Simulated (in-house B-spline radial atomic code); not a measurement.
Np³²⁺ (Z = 93, 61 electrons); electrons: [Kr] 4d10 4f14 5s1 (high spin). Level of theory: scalar-relativistic (spin-free one-electron X2C) TPSSh, spin-polarised, spherical density, exact exchange averaged over the configuration, Fermi nucleus, basis-set limit. Computed with an in-house B-spline radial code. Radial functions and radii carry no picture-change correction.

```
Z = 93
electrons = 61.0
configuration = [Kr] 4d10 4f14 5s1
hamiltonian = x2c
method = tpssh
spin_polarised = True
nucleus = fermi
rms_radius = 5.743554869145866
mass_number = 237
atomic_mass = 237.04817164
speed_of_light = 137.035999084
exact_exchange = averaged over the configuration
```

Launched within a batch that task.json describes:
```bash
python run_scf.py task.json out
```

Wanted: the radial probability densities P² of 4f up and 5s up, each times its occupation.

4f up: outer maximum at 0.275 bohr, ⟨r⟩ = 0.333 bohr, 0 nodes, eigenvalue −1293 eV; 5s up: outer maximum at 0.591 bohr, ⟨r⟩ = 0.597 bohr, 4 nodes, eigenvalue −1139 eV.

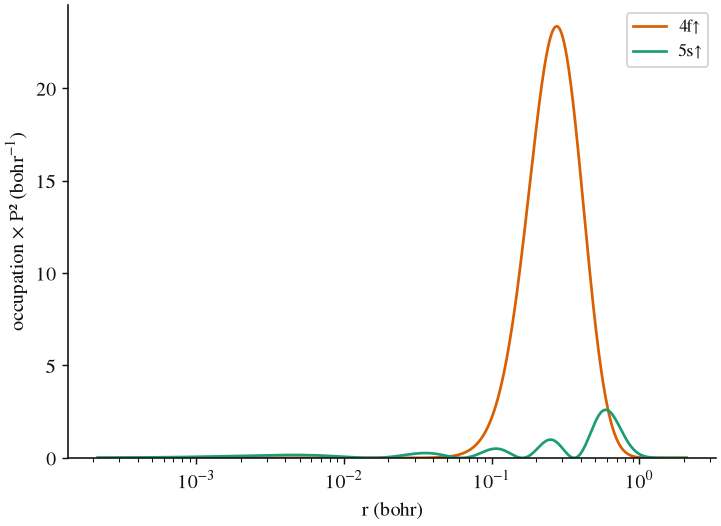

The calculation behind this needed 0.49 s (wall time) on one thread (processor not recorded).
